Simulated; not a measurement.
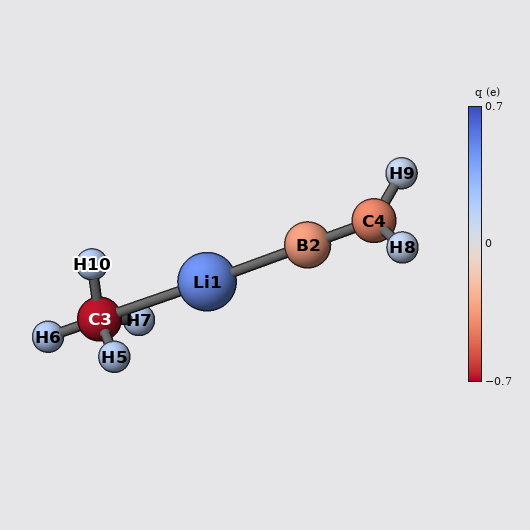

Atoms are coloured by their Mulliken charges. The computed structure is the end point of a PBE0-D4/def2-TZVP optimisation. No frequency run is at hand to confirm it as a minimum. Method: RKS PBE0-D4/def2-TZVP.

List the Mulliken charges.

| atom | value (e) |
| --- | --- |
| Li1 | 0.46 |
| B2 | −0.33 |
| C3 | −0.67 |
| C4 | −0.40 |
| H5 | 0.17 |
| H6 | 0.19 |
| H7 | 0.17 |
| H8 | 0.12 |
| H9 | 0.12 |
| H10 | 0.17 |

Mulliken values depend strongly on the basis set and can even reverse the polarity of a bond.

The PBE0-D4/def2-TZVP run behind this (10 atoms in its input) needed 3.7 min on 2 threads of Arm Neoverse V2. The host was shared, so the time is rough. The program was a development build.
